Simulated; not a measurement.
**C56H44 (SMILES [H]/C=C/c1ccc(/C=C/c2ccc(/C=C/c3ccc(/C=C/c4ccc(/C=C/c5ccc(/C=C/c6ccc(/C=C/c7ccccc7)cc6)cc5)cc4)cc3)cc2)cc1): density, localisation and related maps**

C56H44 (SMILES [H]/C=C/c1ccc(/C=C/c2ccc(/C=C/c3ccc(/C=C/c4ccc(/C=C/c5ccc(/C=C/c6ccc(/C=C/c7ccccc7)cc6)cc5)cc4)cc3)cc2)cc1), 100 atoms.

Geometry: r2SCAN-D4/def2-SVP.

All numbers below come from RKS PBE0-D4/def2-SVP.

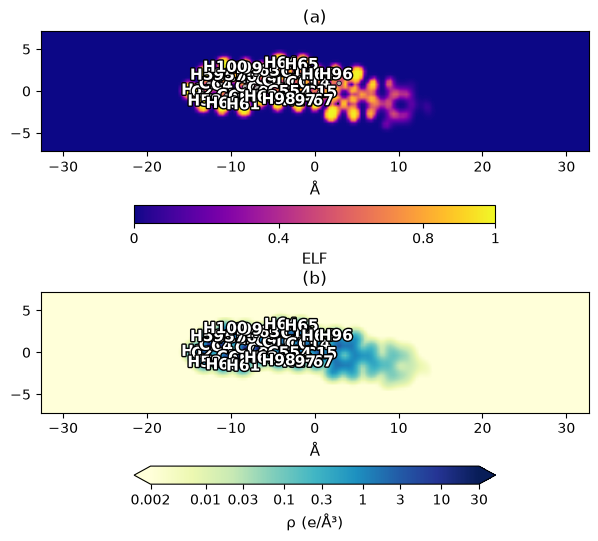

Figure 1. (a) ELF; (b) total electron density on the plane of atoms C8, C9 and C10. Grey discs cover the atomic cores in the ELF map.

What does the map show?

The section cuts through H and C sites. C–C (1.35 Å): the density is about 2.2 e/Å³ at the midpoint; the ELF peaks at about 0.90 between the atoms: a short, multiple covalent bond. C–H (1.09 Å): the density is about 1.9 e/Å³ at the midpoint; the ELF climbs to about 1 towards the hydrogen, as it does in any bond to H: an ordinary covalent bond to hydrogen. C–C (1.39 Å): ρ at the midpoint is about 2.1 e/Å³; the ELF peaks at about 0.95 between the atoms; localised, covalent bonding. C–C (1.46 Å): ρ at the midpoint is about 1.8 e/Å³; the ELF peaks at about 0.95 between the atoms: a covalent bond.

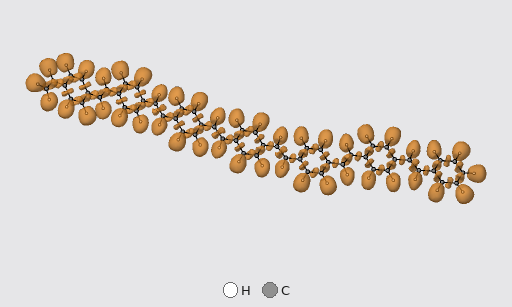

Figure 2. Isosurface of the ELF at 0.8 (orange), seen at a tilt. Core shells and regions of very low density are left out.

Where are the electrons localised?

At this value the surface marks out 62 regions between bonded C–C atoms (shared pairs) and 44 regions around hydrogen nuclei.

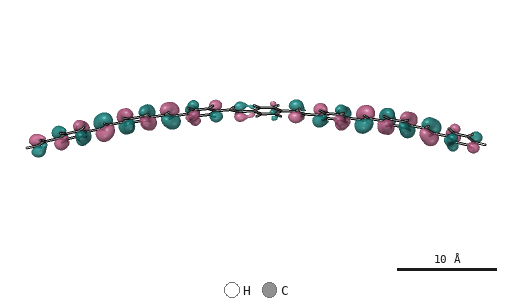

Figure 3. The HOMO−1 at ±0.05 Å⁻³ᐟ² (teal and pink are the two phases), seen from one side.

Where does this orbital lie, and at what energy?

No atom holds more than about 5 % of it (Hirshfeld); by element the shares are C 95 % and H 5 %. Its energy is −5.56 eV.

The PBE0-D4/def2-SVP single point behind this (100 atoms in its input) took 7 s of wall time on one NVIDIA H100 GPU, with 4 threads of AMD EPYC 7R13. The command was `dft run in.yaml --threads 4 --pin off --events-out ev --progress --plain --max-ram 46080MiB --backend cuda --devices 0, --max-vram 37GiB`. The host and GPU were shared, so the time is rough. The program was a development build.
